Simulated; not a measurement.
# How the atoms of SnGe vibrate

SnGe in the hexagonal space group P6₃/mmc. Drawn are two of the zone-centre modes. The arrows give direction and relative size of each atom's displacement. Modes computed with PBEsol by linear response (a plane-wave cutoff of 420 eV and 12 × 12 × 8 k-points), at the computed lattice constants.

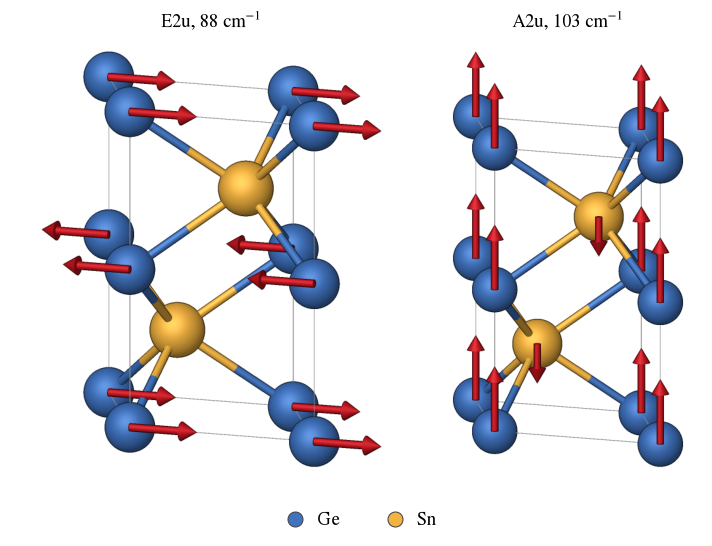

- The E2u mode at 88 cm⁻¹ is twofold, so the motion can also point elsewhere; in it only Ge atoms move.
- The A2u mode at 103 cm⁻¹: Ge has 62 % of the kinetic energy.

This is a hypothetical crystal: its structure was drawn up for calculations, not measured.

Measured cost: 1.8 min on 4 threads of AMD EPYC 7R13 (Zen 3), shared host (DFPT phonons, PBEsol, SnGe, 4 atoms, k-mesh 12×12×8, cutoff 420 eV).
